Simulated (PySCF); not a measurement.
Atomic calculation, with input and output: Gd⁵⁰⁺

Gd⁵⁰⁺, configuration 1s2 2s2 2p6 3s2 3p2, multiplicity 3. Computed at this level: unrestricted B97-3, even-tempered 17s12p4d4f, spin-free X2C-1e, Gaussian nucleus (PySCF).

**The input**
```python
from pyscf import gto, scf, dft, mp, cc
mol = gto.M(atom="Gd 0 0 0", charge=50, spin=2, symmetry="D2h",
            basis=gto.etbs([(0, 17, 11, 2.5), (1, 12, 15, 2.5), (2, 4, 58, 2.7), (3, 4, 87, 2.7)]),
            nucmod="G")
mf = dft.UKS(mol, xc="HYB_GGA_XC_B97_3").sfx2c1e()
mf.irrep_nelec = {'Ag': (3, 3), 'B1u': (2, 1), 'B2u': (2, 1), 'B3u': (1, 1)}
mf.kernel()
```

The script is an equivalent of what the driver set up; the driver started from orbitals of its own, so the log can be shorter than this script's would be, and it computed the properties (radii, ⟨L²⟩, response) afterwards. It held the occupations shell by shell, which the script's counts by irreducible representation don't always enforce.

Hardware: 1 CPU thread, shared host.

**The program's output (extracts)**
```
damping factor = 0
level_shift factor = 0
DIIS = <class 'pyscf.scf.diis.CDIIS'>
diis_start_cycle = 1
diis_space = 10
diis_damp = 0
SCF conv_tol = 1e-09
SCF conv_tol_grad = None
number electrons alpha = 8  beta = 6
XC functionals = HYB_GGA_XC_B97_3
    T. W. Keal and D. J. Tozer.,  J. Chem. Phys. 123, 121103 (2005)
cycle= 1 E= -8737.81727624544  delta_E= -0.00922  |g|= 0.0309  |ddm|= 0.0238
cycle= 2 E= -8737.81728743707  delta_E= -1.12e-05  |g|= 0.00149  |ddm|= 0.00118
cycle= 3 E= -8737.81728748389  delta_E= -4.68e-08  |g|= 7.9e-05  |ddm|= 7.88e-05
cycle= 4 E= -8737.81728748398  delta_E= -9.64e-11  |g|= 2.9e-06  |ddm|= 3.46e-06
converged SCF energy = -8737.81728748398  <S^2> = 2.0001791  2S+1 = 3.0001194
```

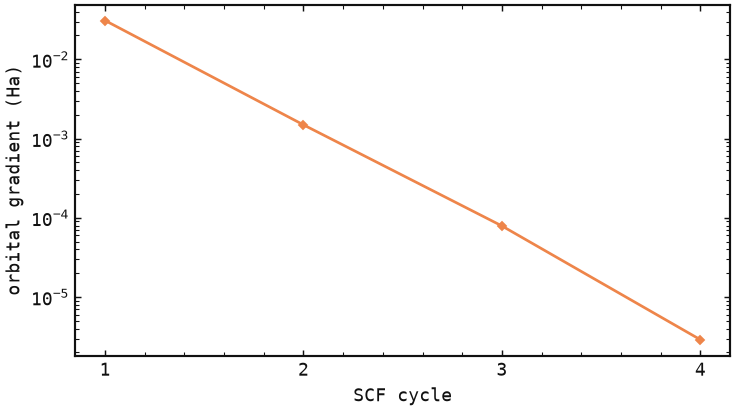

*Convergence: orbital gradient against the SCF cycle.*

The residual falls at every step. It goes from 0.031 to 2.9×10⁻⁶ in 4 steps.

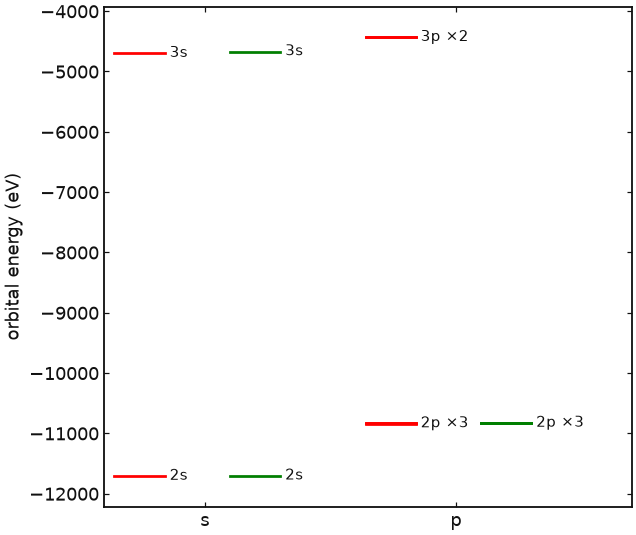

*Orbital energies of the mean field, from the top down to −11.71 keV, by angular momentum, α spin at the left of each column and β at the right; ×n counts the orbitals under one label.*

The highest filled orbital is 3p α at −4432 eV, the lowest empty one p α at −4403 eV.

**Summary**

- outcome: converged
- total energy: −8737.8173 hartree
- ⟨S²⟩: 2.000
- ⟨L²⟩: 2.00
- SCF iterations: 4
- CPU time: 0.99 s (integrals apart)
